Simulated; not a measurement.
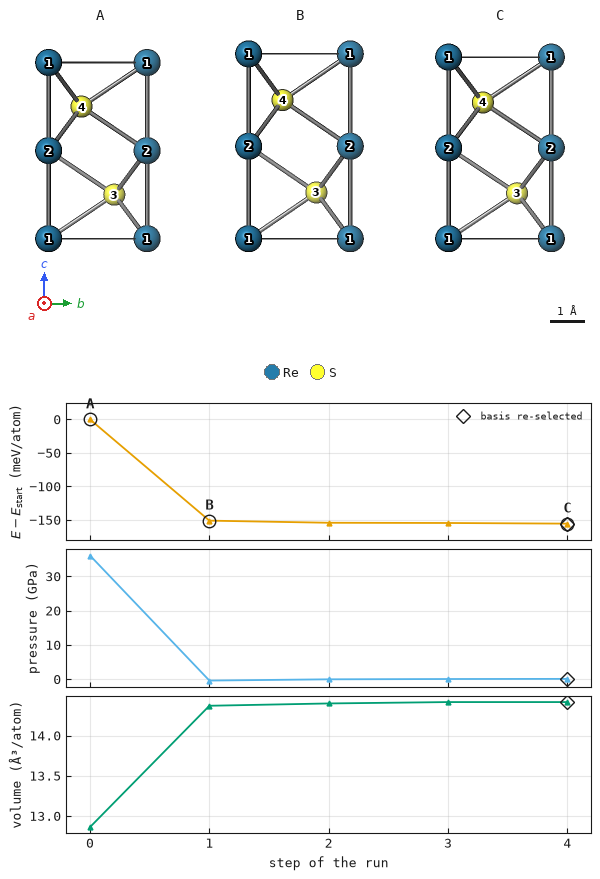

Frames of a relaxation of solid ReS (built on the nickel arsenide type) (coarse preliminary run), marked on the history of the run. The picture is a ball-and-stick view of the cell of the calculation, seen along the a axis.

Computed with an electronic-structure code, DFT PBEsol, scalar-relativistic, plane waves, PAW. (plane-wave cutoff 420 eV; k-point mesh 6 × 6 × 4; occupations gaussian; smearing width 0.1 eV; no spin polarisation; cell and atoms relaxed; force threshold 0.05 eV/Å; at most 80 steps)

### What happens along the run?

Over 3 accepted moves (4 points after the start) the energy falls by 155 meV per atom. All forces vanish by symmetry, so only the cell relaxes. The pressure goes from 36.09 to 0.12 GPa. At 1 point the geometry stayed and the basis and grid were re-selected for the new cell (energy shift of 1.0 meV per atom at most each time). The atoms keep their places relative to the cell (all moves are under 0.005 Å). The drawn cell changes as follows: a = b 3.372 → 3.516 Å (+4.3 %), c 5.226 → 5.387 Å (+3.1 %); the volume changes by +12.1 %. Some distances before and after: Re1–S3 2.344 → 2.436 Å, Re1–Re2 2.613 → 2.694 Å. The space group stays P6_3/mmc (No. 194). From step 0 to 1: volume +11.7 %, energy −151 meV per atom. From step 1 to 4: volume +0.3 %, energy −4.5 meV per atom.

```tsv
step	E − E(0), meV/atom	pressure, GPa	volume, Å³/atom	note
0	0.00	36.09	12.863	
1	-150.96	-0.37	14.371	
2	-154.13	0.00	14.400	
3	-154.45	0.08	14.417	
4	-155.41	0.12	14.417	same geometry, new basis
```

A run of the PBEsol cell relaxation behind this (4 atoms in its input) took 6.8 s (wall time) on one thread of Arm Neoverse V2, with a peak memory of 0.33 GiB. Command: `dft run input.yaml --threads 1 --pin off --max-ram 2560MiB --backend cpu --events-out ev --progress --plain --runs-dir out`. The host was shared with other jobs. The program was a development build.
